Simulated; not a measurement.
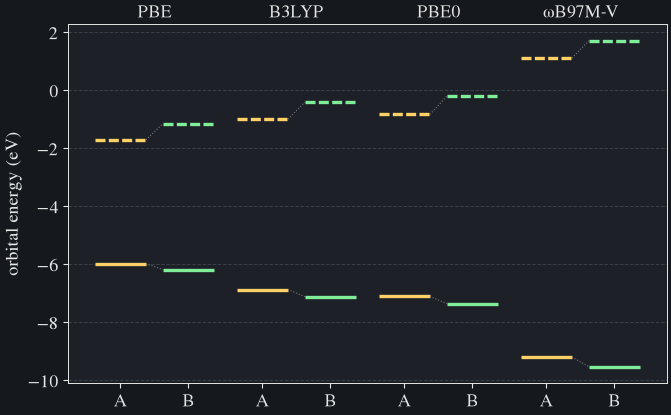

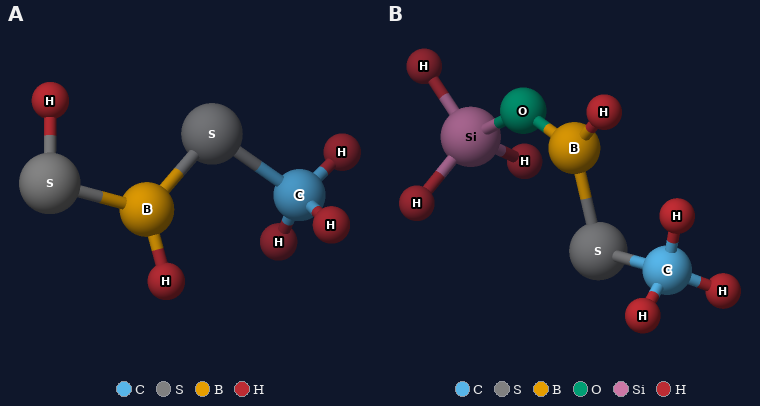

One change: A, CH₅BS₂ (SMILES CSBS), becomes B, CH₇BOSSi (SMILES CSBO[SiH3]). SH on B is replaced by SiH₃O (bound through O). HOMO (solid) and LUMO (dashed) computed in def2-TZVPP at PBE0-D4/def2-TZVP geometries, both minima by their frequencies, gas phase. Empty levels above zero depend strongly on the basis.

**What does the change do to HOMO and LUMO?**

PBE: the HOMO falls by 0.20 eV, the LUMO rises by 0.56 eV, and the separation goes from 4.27 to 5.03 eV. B3LYP: the HOMO falls by 0.24 eV, the LUMO rises by 0.59 eV, and the separation goes from 5.87 to 6.71 eV. PBE0: the HOMO falls by 0.24 eV, the LUMO rises by 0.63 eV, and the separation goes from 6.27 to 7.15 eV. ωB97M-V: the HOMO falls by 0.33 eV, the LUMO rises by 0.60 eV, and the separation goes from 10.31 to 11.24 eV.

**Do the functionals agree on the effect?**

They agree on the direction for both levels; the HOMO shift lies between −0.33 and −0.20 eV and the LUMO shift between 0.56 and 0.63 eV, while the separations themselves differ by up to 6.2 eV between functionals.

Note: one conformer of each flexible molecule.
